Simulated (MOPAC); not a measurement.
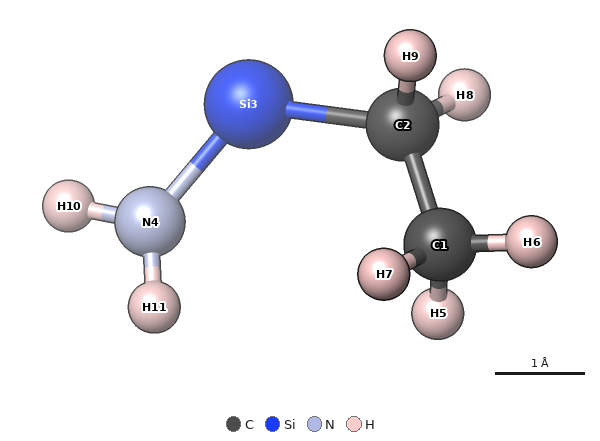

**Figure 1.** The structure (ball-and-stick view, seen at a tilt; atoms are numbered from 1 in the order of the input). Bond lengths as drawn: C–C 1.52 Å, C–H 1.10 to 1.12 Å, C–Si 1.90 Å, H–N 1.01 to 1.02 Å and N–Si 1.74 Å.

Frequency calculation of C₂H₇NSi (part 1 of 3)

System: C₂H₇NSi, SMILES CC[Si]N.
Method: PM6-DH+, closed shell, dispersion DH+ (MOPAC 23.2.5).

The geometry was optimised with PM6-DH+.

What the program printed:
```
MOPAC v23.2.5
PM6-DH+ CALCULATION RESULTS

 *  PM6-DH+    - CORRECT DISPERSION AND HYDROGEN BOND TERMS USING PM6-DH+
 *  FORCE      - FORCE CALCULATION SPECIFIED
 *  THREADS=1  - MULTI-THREADING NOT USED
 *  AUX        - OUTPUT AUXILIARY INFORMATION
 *  THERMO     - THERMODYNAMIC QUANTITIES TO BE CALCULATED
FORCE THERMO PM6-DH+ AUX(PRECISION=6) THREADS=1
 C2H7NSi, PM6-DH+

   ATOM   CHEMICAL          X               Y               Z
  NUMBER   SYMBOL      (ANGSTROMS)     (ANGSTROMS)     (ANGSTROMS)

     1       C         -0.54097100  *   1.24393800  *   0.26092500  *
     2       C         -0.39770800  *  -0.02255500  *   1.08845500  *
     3      Si          0.43649600  *  -1.55380500  *   0.34288200  *
     4       N          1.04306200  *  -1.52506500  *  -1.28295800  *
     5       H         -1.13623100  *   1.07857500  *  -0.64598200  *
     6       H         -1.04435200  *   2.03430500  *   0.83433000  *
     7       H          0.43184700  *   1.64505000  *  -0.05035700  *
     8       H         -1.40125700  *  -0.37649900  *   1.43360100  *
     9       H          0.16984400  *   0.19009600  *   2.02873500  *
    10       H          1.48147300  *  -2.37451400  *  -1.63313100  *
    11       H          1.06574900  *  -0.82609100  *  -2.00553300  *

          CARTESIAN COORDINATES

    NO.       ATOM           X           Y           Z

     1         C         -0.5410      1.2439      0.2609
     2         C         -0.3977     -0.0226      1.0885
     3        Si          0.4365     -1.5538      0.3429
     4         N          1.0431     -1.5251     -1.2830
     5         H         -1.1362      1.0786     -0.6460
     6         H         -1.0444      2.0343      0.8343
     7         H          0.4318      1.6451     -0.0504
     8         H         -1.4013     -0.3765      1.4336
     9         H          0.1698      0.1901      2.0287
    10         H          1.4815     -2.3745     -1.6331
    11         H          1.0657     -0.8261     -2.0055

 "Third-Generation Hydrogen-Bonding Corrections for Semiempirical QM Methods and Force Fields"

           Empirical Formula: C2 H7 N Si  =    11 atoms

      MOLECULAR POINT GROUP   :   Cs

      RHF CALCULATION, NO. OF DOUBLY OCCUPIED LEVELS = 12

          *********************************************
          *                                           *
          *                 WARNING                   *
          *                                           *
          *********************************************

          Dispersion parameters missing for Silicon

          *********************************************
          *                                           *
          *              END OF WARNING               *
          *                                           *
          *********************************************

          HEAT OF FORMATION =      22.395488 KCALS/MOLE

          CARTESIAN COORDINATE DERIVATIVES

   NUMBER  ATOM         X            Y            Z

     1       C     -0.002640     0.000277     0.000510
     2       C      0.003074    -0.002270     0.002366
     3      Si     -0.004992     0.000086    -0.000994
     4       N     -0.003863     0.003761     0.002657
     5       H      0.001175     0.000221    -0.000101
     6       H     -0.000450    -0.000560    -0.004182
     7       H      0.002115     0.001049     0.002290
     8       H     -0.000142     0.002352     0.003296
     9       H     -0.000817     0.000997    -0.002791
    10       H     -0.006785    -0.003021    -0.003216
    11       H      0.013327    -0.002886     0.000165

 DIPOLE           X         Y         Z       TOTAL
 POINT-CHG.     0.589     1.102    -0.000     1.249
 HYBRID        -2.073    -0.363     0.001     2.105
 SUM           -1.484     0.738     0.001     1.657

          GRADIENT NORM =   0.01993

          MOLECULAR WEIGHT =   73.17

          ROTATIONAL CONSTANTS IN CM(-1)

          A =    0.36704234   B =    0.11742698   C =    0.09203824

           PRINCIPAL MOMENTS OF INERTIA IN UNITS OF 10**(-40)*GRAM-CM**2

          A =       76.2657   B =      238.3843   C =      304.1426

          ORIENTATION OF MOLECULE IN FORCE CALCULATION

    NO.       ATOM         X         Y         Z

     1          C      -1.5810   -1.3203   -0.0003
     2          C      -0.0613   -1.3203   -0.0003
     3         Si       0.8875    0.3217   -0.0003
     4          N       0.0354    1.8337    0.0010
     5          H      -1.9931   -0.8186   -0.8849
     6          H      -1.9749   -2.3458   -0.0015
     7          H      -1.9930   -0.8207    0.8856
     8          H       0.3270   -1.8812   -0.8869
     9          H       0.3270   -1.8816    0.8861
    10          H       0.5940    2.6848    0.0007
    11          H      -0.9385    2.0842    0.0020

    FIRST DERIVATIVES WILL BE USED IN THE CALCULATION OF SECOND DERIVATIVES

          ESTIMATED TIME TO COMPLETE CALCULATION =        0.52 SECONDS

    FOR POINT-GROUP Cs   THERE ARE   2 UNIQUE SYMMETRY FUNCTIONS.

 STEP:   1 TIME =     0.01 SECS, INTEGRAL =      0.01 TIME LEFT: 172799.98
 STEP:   2 TIME =     0.01 SECS, INTEGRAL =      0.02 TIME LEFT: 172799.98
 STEP:   3 TIME =     0.01 SECS, INTEGRAL =      0.02 TIME LEFT: 172799.97
 STEP:   4 TIME =     0.01 SECS, INTEGRAL =      0.03 TIME LEFT: 172799.96
 STEP:   5 TIME =     0.01 SECS, INTEGRAL =      0.04 TIME LEFT: 172799.95
 STEP:   6 TIME =     0.01 SECS, INTEGRAL =      0.05 TIME LEFT: 172799.94
 STEP:   7 TIME =     0.01 SECS, INTEGRAL =      0.06 TIME LEFT: 172799.93
 STEP:   8 TIME =     0.01 SECS, INTEGRAL =      0.07 TIME LEFT: 172799.93
 STEP:   9 TIME =     0.01 SECS, INTEGRAL =      0.07 TIME LEFT: 172799.92
 STEP:  10 TIME =     0.01 SECS, INTEGRAL =      0.08 TIME LEFT: 172799.91
 STEP:  11 TIME =     0.01 SECS, INTEGRAL =      0.09 TIME LEFT: 172799.90
 STEP:  12 TIME =     0.01 SECS, INTEGRAL =      0.10 TIME LEFT: 172799.89
 STEP:  13 TIME =     0.01 SECS, INTEGRAL =      0.11 TIME LEFT: 172799.89
 STEP:  14 TIME =     0.01 SECS, INTEGRAL =      0.11 TIME LEFT: 172799.88
 STEP:  15 TIME =     0.01 SECS, INTEGRAL =      0.12 TIME LEFT: 172799.87
 STEP:  16 TIME =     0.01 SECS, INTEGRAL =      0.13 TIME LEFT: 172799.86
 STEP:  17 TIME =     0.01 SECS, INTEGRAL =      0.14 TIME LEFT: 172799.86
 STEP:  18 TIME =     0.01 SECS, INTEGRAL =      0.14 TIME LEFT: 172799.85
 STEP:  19                       INTEGRAL =      0.14 TIME LEFT: 172799.85
 STEP:  20                       INTEGRAL =      0.14 TIME LEFT: 172799.85
 STEP:  21                       INTEGRAL =      0.14 TIME LEFT: 172799.85
 STEP:  22 TIME =     0.00 SECS, INTEGRAL =      0.15 TIME LEFT: 172799.84
 STEP:  23 TIME =     0.00 SECS, INTEGRAL =      0.15 TIME LEFT: 172799.84
 STEP:  24 TIME =     0.01 SECS, INTEGRAL =      0.16 TIME LEFT: 172799.83
 STEP:  25                       INTEGRAL =      0.16 TIME LEFT: 172799.83
 STEP:  26                       INTEGRAL =      0.16 TIME LEFT: 172799.83
 STEP:  27                       INTEGRAL =      0.16 TIME LEFT: 172799.83
 STEP:  28 TIME =     0.00 SECS, INTEGRAL =      0.16 TIME LEFT: 172799.83
 STEP:  29 TIME =     0.01 SECS, INTEGRAL =      0.17 TIME LEFT: 172799.82
 STEP:  30 TIME =     0.01 SECS, INTEGRAL =      0.18 TIME LEFT: 172799.81
 STEP:  31 TIME =     0.01 SECS, INTEGRAL =      0.19 TIME LEFT: 172799.80
 STEP:  32 TIME =     0.01 SECS, INTEGRAL =      0.20 TIME LEFT: 172799.80
 STEP:  33 TIME =     0.01 SECS, INTEGRAL =      0.20 TIME LEFT: 172799.79

(To convert to Hartree/Bohr^2, multiply by (10^(-21) x N x a0^2)/(4.184 x 627.51) =  0.0642)

           FORCE MATRIX IN MILLIDYNES/ANGSTROM

                  C  1       C  2      Si  3       N  4       H  5       H  6
 ------------------------------------------------------------------------------
     C    1  11.286361
     C    2   3.661539  10.018653
    Si    3   0.339079   2.435761   6.189756
     N    4   0.025880   0.269762   3.820515   9.589251
     H    5   3.481055   0.592196   0.060907   0.014136   4.236266
     H    6   3.456791   0.634604   0.029476   0.008483   0.452186   4.218006
     H    7   3.481020   0.592288   0.060579   0.013931   0.448678   0.452818
     H    8   0.608685   3.320935   0.390940   0.033434   0.015975   0.016296
     H    9   0.608495   3.321299   0.390164   0.034067   0.053263   0.016672
     H   10   0.011592   0.071549   0.450615   3.917460   0.001894   0.001956
     H   11   0.011434   0.069300   0.471801   4.025061   0.008641   0.002219

                  H  7       H  8       H  9       H 10       H 11
 ------------------------------------------------------------------
     H    7   4.236266
     H    8   0.053504   4.032133
     H    9   0.015973   0.428208   4.032133
     H   10   0.001871   0.016117   0.016076   4.440566
     H   11   0.008637   0.013620   0.013573   0.658244   4.537094

          HEAT OF FORMATION =      22.395488 KCALS/MOLE

          ZERO POINT ENERGY      50.574 KCAL/MOL

           NORMAL COORDINATE ANALYSIS (Total motion = 1 Angstrom)

   Root No.       1         2         3         4         5         6         7         8

                 1 A"      1 A'      2 A"      2 A'      3 A"      4 A"      3 A'      4 A'

                  36.8     104.7     141.1     241.2     339.5     549.0     597.9     650.6

           1    0.0000    0.0105    0.0000   -0.0523    0.0000   -0.0000    0.0186   -0.0306
           2   -0.0000    0.0875   -0.0000   -0.0555   -0.0000    0.0000    0.0125   -0.0171
           3    0.0358    0.0000    0.0060   -0.0000    0.0068   -0.0037   -0.0000    0.0000
           4   -0.0000    0.0121   -0.0000   -0.0533   -0.0000    0.0000    0.0084   -0.0111
           5    0.0000   -0.0015    0.0000    0.0673    0.0000   -0.0000    0.0822   -0.0543
           6   -0.0674    0.0000   -0.0313    0.0000   -0.0036    0.0649    0.0000   -0.0000
           7    0.0000    0.0370    0.0000    0.0585   -0.0000   -0.0000   -0.0165    0.0414
           8   -0.0000   -0.0089   -0.0000    0.0089    0.0000    0.0000   -0.0131    0.0343
           9    0.0480   -0.0000    0.0088   -0.0000   -0.0134   -0.0148   -0.0000   -0.0000
          10   -0.0000   -0.0741    0.0000   -0.0028    0.0000   -0.0000   -0.0185   -0.0480
          11    0.0000   -0.0643   -0.0000   -0.0154   -0.0000    0.0000   -0.0649   -0.0039
          12   -0.0507   -0.0000    0.0059    0.0000    0.0046   -0.0051   -0.0000    0.0000
          13   -0.0592    0.0389   -0.0146   -0.0910   -0.0075    0.0524   -0.0159   -0.0080
          14    0.0676    0.1102   -0.2237   -0.0874    0.0186   -0.0118   -0.0141    0.0026
          15    0.1018   -0.0005   -0.1140    0.0014    0.0213   -0.0362    0.0008    0.0019
          16   -0.0000   -0.0485    0.0001    0.0342   -0.0000   -0.0000    0.0922   -0.0710
          17    0.0000    0.1102   -0.0001   -0.0891    0.0000    0.0000   -0.0174    0.0006
          18   -0.0162    0.0001    0.2754   -0.0000   -0.0119   -0.0153   -0.0000    0.0000
          19    0.0593    0.0389    0.0145   -0.0910    0.0075   -0.0525   -0.0159   -0.0079
          20   -0.0677    0.1102    0.2238   -0.0874   -0.0186    0.0118   -0.0141    0.0026
          21    0.1017    0.0006   -0.1138   -0.0014    0.0213   -0.0362   -0.0008   -0.0018
          22   -0.0611   -0.0201   -0.0220   -0.0248   -0.0014    0.0123    0.0428   -0.0636
          23    0.0824   -0.0219    0.0068    0.0842   -0.1004    0.2601    0.1035   -0.0875
          24   -0.1450    0.0016   -0.0433   -0.0042    0.0664   -0.1185   -0.0101    0.0101
          25    0.0610   -0.0201    0.0220   -0.0248    0.0015   -0.0124    0.0428   -0.0636
          26   -0.0822   -0.0219   -0.0068    0.0842    0.1003   -0.2600    0.1035   -0.0875
          27   -0.1452   -0.0016   -0.0433    0.0043    0.0665   -0.1187    0.0102   -0.0101
          28    0.0000   -0.1604    0.0000   -0.1023    0.0001    0.0000    0.1998    0.1952
          29   -0.0000   -0.0105   -0.0000    0.0435   -0.0002   -0.0001   -0.1874   -0.1413
          30    0.0010    0.0000    0.0425    0.0001    0.3842    0.1365   -0.0001   -0.0001
          31   -0.0000   -0.0993   -0.0000   -0.0324   -0.0001   -0.0000    0.0485    0.0308
          32    0.0001   -0.1610    0.0000   -0.1243    0.0001    0.0000    0.1640    0.2594
          33   -0.1541   -0.0001   -0.0290   -0.0000   -0.2763   -0.0579    0.0001    0.0001

   Root No.       9        10        11        12        13        14        15        16

                 5 A"      5 A'      6 A"      6 A'      7 A"      7 A'      8 A'      9 A'

                 721.5     887.0     911.4     974.0    1122.5    1147.7    1180.5    1248.5

           1    0.0000   -0.0293   -0.0000    0.0069    0.0000    0.0747   -0.0684   -0.0321
           2   -0.0000   -0.0105    0.0000    0.0414   -0.0000   -0.0352   -0.0235   -0.0240
           3    0.0011   -0.0000   -0.0230    0.0000    0.0589   -0.0000   -0.0000   -0.0000
           4   -0.0000    0.0089   -0.0000    0.0107   -0.0000   -0.0553    0.0851    0.0832
           5    0.0000   -0.0340    0.0000   -0.0016    0.0000    0.0513    0.0714    0.0081
           6   -0.0071    0.0000   -0.0047   -0.0000   -0.0472    0.0000    0.0000   -0.0000
           7    0.0000   -0.0396    0.0000   -0.0015   -0.0000   -0.0028   -0.0039   -0.0036
           8   -0.0000    0.1131   -0.0000    0.0010    0.0000    0.0003   -0.0114   -0.0061
           9    0.0124    0.0001   -0.0009   -0.0000   -0.0006   -0.0000    0.0000    0.0000
          10   -0.0000    0.1025    0.0000    0.0021   -0.0000    0.0015   -0.0018    0.0004
          11    0.0000   -0.1540    0.0000    0.0015   -0.0000   -0.0013    0.0058    0.0032
          12   -0.0817   -0.0001   -0.0009    0.0000    0.0001    0.0000    0.0000    0.0000
          13   -0.0006   -0.0009   -0.1847   -0.1186    0.1833    0.1368   -0.0142    0.0236
          14   -0.0002    0.0033    0.0008   -0.0968   -0.0125    0.0382    0.0424    0.0599
          15    0.0002   -0.0033    0.0807   -0.0078   -0.0532   -0.0027    0.0155    0.0256
          16    0.0000   -0.0839    0.0000    0.2732   -0.0000   -0.0640   -0.1264   -0.0247
          17   -0.0000    0.0145   -0.0000   -0.0817    0.0000    0.0222    0.0214   -0.0104
          18    0.0024    0.0000    0.0950   -0.0001   -0.0820    0.0000    0.0000   -0.0000
          19    0.0006   -0.0009    0.1847   -0.1185   -0.1834    0.1368   -0.0142    0.0236
          20    0.0002    0.0034   -0.0009   -0.0968    0.0126    0.0382    0.0424    0.0599
          21    0.0002    0.0032    0.0806    0.0078   -0.0531    0.0027   -0.0155   -0.0256
          22   -0.0048   -0.0354    0.2163   -0.1138    0.2081   -0.1911    0.0509   -0.2626
          23   -0.0254   -0.0617    0.0660   -0.1202    0.0324   -0.1361   -0.2226    0.0995
          24    0.0093    0.0154    0.0507    0.0218    0.0326    0.0440    0.1635   -0.1957
          25    0.0048   -0.0355   -0.2163   -0.1138   -0.2081   -0.1911    0.0508   -0.2625
          26    0.0254   -0.0617   -0.0660   -0.1202   -0.0324   -0.1361   -0.2225    0.0993
          27    0.0093   -0.0153    0.0508   -0.0218    0.0327   -0.0440   -0.1637    0.1959
          28    0.0001    0.0220    0.0000   -0.0050   -0.0000   -0.0002   -0.0072   -0.0097
          29   -0.0002   -0.0875   -0.0000    0.0050    0.0000   -0.0009    0.0069    0.0089
          30    0.3556   -0.0001    0.0089    0.0000   -0.0005    0.0000    0.0000    0.0000
          31    0.0002    0.0559    0.0000   -0.0013   -0.0000    0.0002   -0.0034   -0.0018
          32   -0.0002   -0.2931    0.0000   -0.0101    0.0000   -0.0068   -0.0019   -0.0021
          33    0.4833   -0.0002    0.0000    0.0000   -0.0017    0.0000   -0.0000   -0.0000

   Root No.      17        18        19        20        21        22        23        24

                10 A'      8 A"     11 A'     12 A'      9 A"     13 A'     14 A'     10 A"

                1267.6    1271.5    1339.9    1541.3    2629.2    2681.6    2694.8    2695.3

           1    0.0097   -0.0000   -0.0591    0.0005    0.0000   -0.0012    0.0017   -0.0000
           2   -0.0315    0.0000    0.0006    0.0006   -0.0000   -0.0257   -0.0268    0.0000
           3   -0.0000   -0.0334    0.0000   -0.0000    0.0064   -0.0000   -0.0000   -0.0475
           4   -0.0142   -0.0000   -0.0114    0.0000   -0.0000   -0.0112    0.0111   -0.0000
           5   -0.0080    0.0000   -0.0042    0.0008    0.0000    0.0133   -0.0167    0.0000
           6    0.0000   -0.0054   -0.0000    0.0000   -0.0470    0.0000   -0.0000   -0.0096
           7    0.0001   -0.0000    0.0001   -0.0011   -0.0000    0.0004   -0.0002   -0.0000
           8    0.0022    0.0000    0.0009    0.0021   -0.0000    0.0013   -0.0012    0.0000
           9   -0.0000   -0.0001   -0.0000    0.0000   -0.0009    0.0000   -0.0000   -0.0002
          10    0.0013   -0.0000    0.0004    0.0216    0.0000   -0.0001   -0.0001   -0.0000
          11   -0.0017   -0.0000   -0.0006   -0.0536   -0.0000   -0.0001    0.0000    0.0000
          12    0.0000    0.0001    0.0000   -0.0000   -0.0000   -0.0000    0.0000   -0.0001
          13   -0.0943    0.1573    0.2559   -0.0013   -0.0267   -0.0531   -0.0464    0.1597
          14    0.2618    0.2152    0.0700   -0.0045    0.0337    0.0488    0.0387   -0.1874
          15    0.2018    0.0356   -0.0983   -0.0018   -0.0545   -0.1123   -0.0933    0.3055
          16    0.1666    0.0001    0.2712   -0.0023    0.0000    0.0979    0.1021   -0.0000
          17   -0.0735   -0.0002   -0.1168    0.0015   -0.0000    0.2308    0.2449    0.0000
          18   -0.0001    0.3986   -0.0001   -0.0000    0.0049    0.0001    0.0001   -0.0254
          19   -0.0944   -0.1573    0.2560   -0.0013    0.0266   -0.0531   -0.0463   -0.1595
          20    0.2620   -0.2152    0.0699   -0.0045   -0.0336    0.0487    0.0386    0.1871
          21   -0.2015    0.0355    0.0982    0.0018   -0.0545    0.1124    0.0934    0.3057
          22    0.0293    0.0115    0.0253   -0.0008   -0.1432    0.0720   -0.0775   -0.0250
          23   -0.0092   -0.0012    0.0001   -0.0033    0.2155   -0.1068    0.1131    0.0352
          24    0.0172   -0.0014    0.0185    0.0025    0.3063   -0.1752    0.1852    0.0497
          25    0.0293   -0.0115    0.0253   -0.0009    0.1434    0.0721   -0.0776    0.0250
          26   -0.0092    0.0012    0.0001   -0.0033   -0.2158   -0.1069    0.1133   -0.0353
          27   -0.0172   -0.0014   -0.0185   -0.0025    0.3060    0.1751   -0.1851    0.0496
          28   -0.0039   -0.0000   -0.0016   -0.3880    0.0000   -0.0004    0.0013   -0.0000
          29    0.0022    0.0000    0.0012    0.2358   -0.0000   -0.0004    0.0020    0.0000
          30    0.0000   -0.0006    0.0000    0.0002    0.0002   -0.0000    0.0000    0.0001
          31    0.0014   -0.0000    0.0003    0.1188    0.0000    0.0023   -0.0009   -0.0000
          32   -0.0011   -0.0000    0.0013    0.4473    0.0000   -0.0006   -0.0000   -0.0000
          33    0.0000   -0.0007    0.0000    0.0002    0.0000   -0.0000    0.0000    0.0008

   Root No.      25        26        27

                15 A'     16 A'     17 A'

                2782.2    2782.6    2836.9
```

Time and hardware: the MOPAC run behind this (11 atoms in its input) needed 0.26 s (wall time) on one thread of Intel Xeon Platinum 8259CL (Skylake/Cascade Lake). The command was `mopac c2h7nsi.mop`. The host was shared, so the time is rough.
